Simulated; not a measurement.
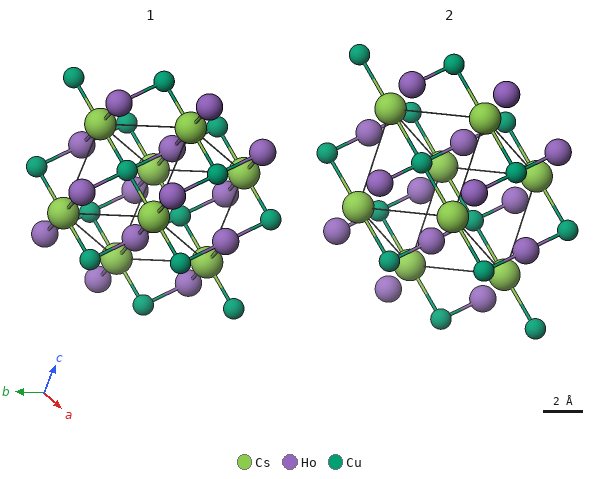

Two geometries of solid CsHoCu (a generated structure, set up in Immm) (coarse preliminary run), drawn at one scale. One is the start of a relaxation, the other its converged end. A ball-and-stick model of the cell of the calculation, seen from a free direction.

All numbers below come from DFT PBE, scalar-relativistic, plane waves, PAW; 4f electrons in the core of a trivalent norm-conserving potential. Settings: plane-wave cutoff 690 eV; k-point mesh 4 × 4 × 4; occupations gaussian; smearing width 0.1 eV; no spin polarisation; cell and atoms relaxed; force threshold 0.04 eV/Å; at most 70 steps.

Q: Which one is relaxed?

A: Structure 2 is the relaxed one. The atoms keep their places relative to the cell (all moves are under 0.005 Å). The volume changes by +24.9 %, with a = b = c 5.244 → 5.736 Å (+9.4 %), α 114.2° → 109.3°, β 112.9° → 124.0°, γ 101.6° → 96.3°. Some distances before and after: Cs–Ho 3.314 → 3.828 Å, Cs–Cu 2.850 → 3.319 Å, Cu–Ho 2.898 → 2.691 Å. The space group stays Immm (No. 71). Over 4 accepted moves (6 points after the start) the energy falls by 147 meV per atom. All forces vanish by symmetry, so only the cell relaxes. The pressure goes from 1.52 to 0.12 GPa. At 2 points the geometry stayed and the basis and grid were re-selected for the new cell (energy shift of 3.1 meV per atom at most each time). The run took 110 s on 1 thread of Intel(R) Xeon(R) Processor @ 2.50GHz (Skylake/Cascade Lake), on a shared host, peak memory 0.54 GiB.
